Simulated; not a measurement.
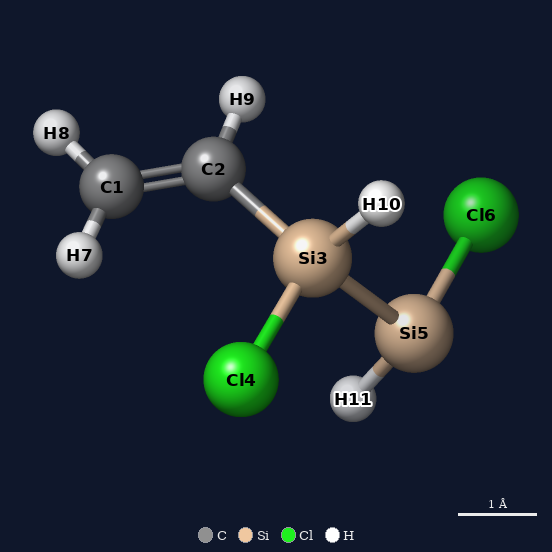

The view is orthographic, and the bar gives the scale. The species is neutral and a spin doublet. The geometry was computed by an optimisation with PBE0-D4/def2-TZVP.

Reconstruct the coordinates (Å) as seen: x to the right, y up, z towards the viewer, origin at the mean of the atomic positions.

```xyz
11
C2H5Cl2Si2
C   -1.94   0.68   0.15
C   -0.63   0.90   0.12
Si   0.65  -0.24   0.82
Cl  -0.27  -1.81   1.80
Si   1.95  -1.21  -0.87
Cl   2.82   0.31  -1.97
H   -2.36  -0.21   0.62
H   -2.65   1.37  -0.29
H   -0.26   1.80  -0.37
H    1.53   0.46   1.78
H    1.17  -2.05  -1.81
```

The PBE0-D4/def2-TZVP relaxation behind this needed 18 s of wall time on one NVIDIA H100 GPU, with 3 threads (processor not recorded). Shared GPU; development build.
